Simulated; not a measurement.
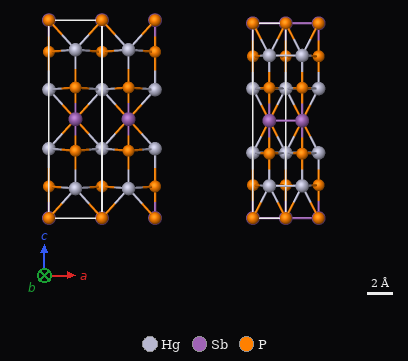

Two geometries of crystalline Hg2SbP3 (built on the Ca2CuO3-71 type type), drawn at one scale. One is the start of a relaxation, the other its converged end. Style: ball-and-stick. Shown: the conventional cell (2 times the calculation's cell), repeated 2 × 1 × 1 with one cell outlined, along the b axis. Lengths and directions refer to the drawn axes.

These are results of an electronic-structure code, DFT, PBEsol, plane waves, PAW, not measurements. (plane-wave cutoff 420 eV; k-point mesh 6 × 6 × 6; occupations fermi dirac; smearing width 0.03 eV; no spin polarisation; cell and atoms relaxed; force threshold 0.01 eV/Å; at most 120 steps)

Which of the two is the end point?

Answer. The right one is the relaxed one. Over 13 accepted moves (17 points after the start) the energy falls by 635 meV per atom. Largest force component: 0.39 eV/Å at the start, 0.0049 eV/Å at the end. Pressure: −7.77 GPa at the start and 0.03 GPa at the end. The line search rejected the trial steps at points 8, 11 of the run. The SCF was repeated twice at an unchanged geometry on a basis and grid sized afresh for the cell, which shifted the energy by 0.5 meV per atom at most. The largest moves relative to the cell, 0.26 Å, are those of Hg atoms. Largest moves by element: Hg 0.26 Å, P 0.15 Å. Sb stays in place. The volume changes by −35.2 %, with a 4.416 → 2.734 Å (−38.1 %), b 5.140 → 5.471 Å (+6.4 %), c 16.465 → 16.206 Å (−1.6 %). Near-neighbour distances that change, for instance: Sb–Sb 4.416 → 2.734 Å, P–P 4.416 → 2.734 Å, Hg–Hg 4.416 → 2.734 Å, Hg–P 3.143 → 2.689 Å. The space group stays Immm (No. 71). The run took 80 s on 2 threads of Intel(R) Xeon(R) 6975P-C (Granite Rapids), on a shared host, peak memory 0.65 GiB.
